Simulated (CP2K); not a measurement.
**GaSnH5 (SMILES [GaH2][SnH3]): GFN0-xTB**

Aim: the energy change on altering one bond length of GaSnH5 at GFN0-xTB, from 2 runs. The job is set up through an ASE script.

Program for the calculation: CP2K 2026.2.

2 further runs of the same task are left out: 1 that didn't finish, 1 set aside as unsound or not needed.

## 1. The structure to begin with

GaSnH5: 7 atoms, total charge 0, spin state singlet. SMILES: `[GaH2][SnH3]`. The shape comes from GFN2-xTB, which is rough for such elements, and wasn't checked as a minimum.

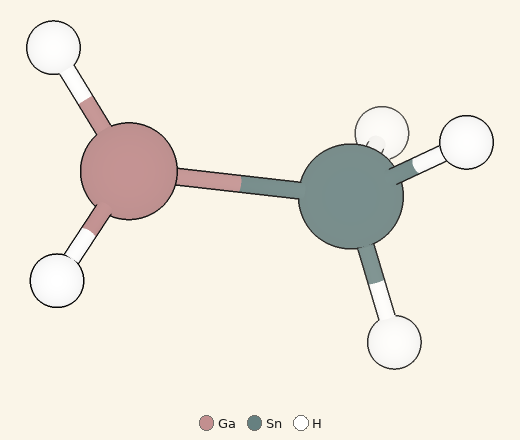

Viewed from a chosen angle; gallium pink, tin teal, hydrogen white.

## 2. Energy and forces at GFN0-xTB

The input, molecule.xyz:

```xyz
7

Ga    -0.418680    -1.502620     0.098760
Sn     0.293930     0.998510    -0.044910
H     -0.467490    -2.331440     1.448820
H     -0.852430    -2.329380    -1.184020
H     -0.189010     1.780870    -1.453850
H     -0.307050     2.030780     1.140590
H      1.940720     1.353280    -0.005410
```

The input, job.py:

```python
import numpy as np
from ase.io import read
from ase.calculators.cp2k import CP2K

atoms = read("molecule.xyz")
atoms.set_cell([12.8, 14.4, 12.9])
atoms.center()
template = """
&FORCE_EVAL
  METHOD QUICKSTEP
  &DFT
    &QS
      METHOD XTB
      EPS_DEFAULT 1.0E-10
      &XTB
        GFN_TYPE 0
        CHECK_ATOMIC_CHARGES F
      &END XTB
    &END QS
    &POISSON
      PERIODIC NONE
      POISSON_SOLVER ANALYTIC
    &END POISSON
    &SCF
      SCF_GUESS ATOMIC
      EPS_SCF 1.0E-07
      MAX_SCF 150
      ADDED_MOS 2
      &DIAGONALIZATION
        ALGORITHM STANDARD
      &END DIAGONALIZATION
      &MIXING
        METHOD DIRECT_P_MIXING
        ALPHA 0.4
      &END MIXING
      &SMEAR ON
        METHOD FERMI_DIRAC
        ELECTRONIC_TEMPERATURE [K] 300
      &END SMEAR
    &END SCF
    &PRINT
      &MOMENTS
        PERIODIC F
        REFERENCE COM
        MAX_MOMENT 1
      &END MOMENTS
      &MO ON
        ENERGIES T
        OCCUPATION_NUMBERS T
        NDIGITS 6
        &EACH
          QS_SCF 0
        &END EACH
        ADD_LAST NUMERIC
      &END MO
      &HIRSHFELD OFF
      &END HIRSHFELD
    &END PRINT
  &END DFT
  &SUBSYS
  &END SUBSYS
&END FORCE_EVAL
"""
cp2k = CP2K(command="cp2k.psmp -s", label="calc", inp=template, basis_set=None, basis_set_file=None, potential_file=None, pseudo_potential=None, xc=None, cutoff=None, max_scf=None, charge=None, uks=False,
            force_eval_method=None, print_level="LOW", poisson_solver=None, stress_tensor=False)
atoms.calc = cp2k
e = atoms.get_potential_energy()
f = atoms.get_forces()
print(f"energy = {e:.6f} eV")
print("forces (eV/angstrom):")
for s, v in zip(atoms.get_chemical_symbols(), f):
    print(f"{s:2s} {v[0]:10.5f} {v[1]:10.5f} {v[2]:10.5f}")
```

Launch:

```bash
OMP_NUM_THREADS=1 python job.py
```

The log of the run:

```text
energy = -177.592757 eV
forces (eV/angstrom):
Ga    0.13050    0.41300   -0.02662
Sn   -0.48014   -1.91676    0.15458
H    -0.00054    0.09088   -0.17312
H     0.04899    0.08932    0.17030
H     0.15291    0.45659    0.03698
H     0.15829    0.42242   -0.11712
H    -0.01001    0.44456   -0.04501
```

calc.out (excerpt; [...] marks lines left out):

```text
CP2K| version string:                                       CP2K version 2026.2
[...]
 GLOBAL| Method name                                                        CP2K
[...]
 GLOBAL| Run type                                                   ENERGY_FORCE
[...]
 *** WARNING in qs_kind_types.F:2330 :: Information provided in the input ***
 *** file regarding BASIS for KIND <Ga> will be ignored!                  ***
 *** WARNING in qs_kind_types.F:2330 :: Information provided in the input ***
 *** file regarding BASIS for KIND <Sn> will be ignored!                  ***
 *** WARNING in qs_kind_types.F:2330 :: Information provided in the input ***
 *** file regarding BASIS for KIND <H> will be ignored!                   ***
[...]
                             - Atoms:                                          7
[...]
                             - Spherical basis functions:                     28
[...]
 Number of electrons:                                                         12
[...]
  Fermi energy:                                                -0.28004587177751
[...]
 TB_DIPOLE| Moment [Debye]         -1.00670376      -3.74734922       0.30800482
 TB_DIPOLE| Derivative [a.u.]       0.00000000       0.00000000       0.00000000
[...]
 ENERGY| Total FORCE_EVAL ( QS ) energy [hartree]             -6.526414001426913
[...]
```

Run time: 1.3 s. Hardware: 1 thread of Intel Xeon 6975P-C (Granite Rapids), shared host; peak memory 0.18 GiB.

## 3. The distorted shape, same level

The input, molecule.xyz:

```xyz
7

Ga    -0.347428    -1.252537     0.084395
Sn     0.293930     0.998510    -0.044910
H     -0.396238    -2.081357     1.434455
H     -0.781178    -2.079297    -1.198385
H     -0.189010     1.780870    -1.453850
H     -0.307050     2.030780     1.140590
H      1.940720     1.353280    -0.005410
```

The input, job.py:

```python
import numpy as np
from ase.io import read
from ase.calculators.cp2k import CP2K

atoms = read("molecule.xyz")
atoms.set_cell([12.7, 14.1, 12.9])
atoms.center()
cp2k_input = """
&FORCE_EVAL
  METHOD QS
  &DFT
    CHARGE 0
    MULTIPLICITY 1
    ! Quickstep
    &QS
      METHOD XTB
      EPS_DEFAULT 1.0E-10
      &XTB
        GFN_TYPE 0
        CHECK_ATOMIC_CHARGES F
      &END XTB
    &END QS
    &POISSON
      PERIODIC NONE
      POISSON_SOLVER ANALYTIC
    &END POISSON
    ! self-consistent field
    &SCF
      SCF_GUESS ATOMIC
      EPS_SCF 1.0E-07
      MAX_SCF 150
      ADDED_MOS 2
      &DIAGONALIZATION
        ALGORITHM STANDARD
      &END DIAGONALIZATION
      &MIXING
        METHOD DIRECT_P_MIXING
        ALPHA 0.4
      &END MIXING
      &SMEAR ON
        METHOD FERMI_DIRAC
        ELECTRONIC_TEMPERATURE [K] 300
      &END SMEAR
    &END SCF
    ! extra output
    &PRINT
      &MOMENTS
        PERIODIC F
        REFERENCE COM
        MAX_MOMENT 1
      &END MOMENTS
      &MO ON
        ENERGIES T
        OCCUPATION_NUMBERS T
        NDIGITS 6
        &EACH
          QS_SCF 0
        &END EACH
        ADD_LAST NUMERIC
      &END MO
      &HIRSHFELD OFF
      &END HIRSHFELD
    &END PRINT
  &END DFT
  &SUBSYS
  &END SUBSYS
&END FORCE_EVAL
"""
calculator = CP2K(command="cp2k.psmp -s", label="calc", inp=cp2k_input, basis_set=None, basis_set_file=None, potential_file=None, pseudo_potential=None, xc=None, cutoff=None, max_scf=None, charge=None, uks=False,
            force_eval_method=None, print_level="LOW", poisson_solver=None, stress_tensor=False)
atoms.calc = calculator
print("E / eV:", round(atoms.get_potential_energy(), 6))
forces = atoms.get_forces()
print(np.array2string(forces, precision=5, suppress_small=True))
print("largest force / (eV/A): %.4f" % np.linalg.norm(forces, axis=1).max())
```

Launch:

```bash
OMP_NUM_THREADS=1 python job.py
```

The log of the run:

```text
E / eV: -177.447176
[[-0.60453 -2.18308  0.12562]
 [ 0.36429  1.02214 -0.00786]
 [-0.05065 -0.10914 -0.09967]
 [-0.01899 -0.10745  0.11469]
 [ 0.1788   0.46932  0.07757]
 [ 0.19157  0.43086 -0.16039]
 [-0.06048  0.47734 -0.04995]]
largest force / (eV/A): 2.2687
```

calc.out (excerpt; [...] marks lines left out):

```text
CP2K| version string:                                       CP2K version 2026.2
[...]
 GLOBAL| Method name                                                        CP2K
[...]
 GLOBAL| Run type                                                   ENERGY_FORCE
[...]
 *** WARNING in qs_kind_types.F:2330 :: Information provided in the input ***
 *** file regarding BASIS for KIND <Ga> will be ignored!                  ***
 *** WARNING in qs_kind_types.F:2330 :: Information provided in the input ***
 *** file regarding BASIS for KIND <Sn> will be ignored!                  ***
 *** WARNING in qs_kind_types.F:2330 :: Information provided in the input ***
 *** file regarding BASIS for KIND <H> will be ignored!                   ***
[...]
                             - Atoms:                                          7
[...]
                             - Spherical basis functions:                     28
[...]
 Number of electrons:                                                         12
[...]
  Fermi energy:                                                -0.28767411690109
[...]
 TB_DIPOLE| Moment [Debye]         -0.81181634      -3.09083894       0.26964376
 TB_DIPOLE| Derivative [a.u.]       0.00000000       0.00000000       0.00000000
[...]
 ENERGY| Total FORCE_EVAL ( QS ) energy [hartree]             -6.521064001101498
[...]
```

Wall time 1.3 s (1 thread of Intel Xeon 6975P-C (Granite Rapids), shared host); peak memory 0.19 GiB.

## 4. Summary of results

At GFN0-xTB:

| quantity | value |
| --- | --- |
| first shape: total energy | -6.52641 Eh |
| first shape: dipole moment (from atomic charges alone) | 3.89 D |
| first shape: HOMO energy | -12.22 eV |
| first shape: LUMO energy | -6.71 eV |
| first shape: HOMO–LUMO gap | 5.51 eV |
| first shape: dispersion energy | -3.91 kJ/mol |
| distorted shape: total energy | -6.52106 Eh |
| distorted shape: dipole moment (from atomic charges alone) | 3.21 D |
| distorted shape: HOMO energy | -12.23 eV |
| distorted shape: LUMO energy | -6.91 eV |
| distorted shape: HOMO–LUMO gap | 5.31 eV |
| distorted shape: dispersion energy | -4.02 kJ/mol |
| energy change with the Ga1–Sn2 bond shortened from 2.605 to 2.344 Å | 0.146 eV |

In words: With the Ga1–Sn2 bond shortened from 2.605 to 2.344 Å the energy rises by 0.15 eV (3.4 kcal/mol). The first shape isn't relaxed at this level, so the change isn't measured from a minimum. The dipole (first shape) comes from point charges on the atoms alone, without atomic dipoles, so it is partial. The dipole (distorted shape) comes from point charges on the atoms alone, without atomic dipoles, so it is partial.
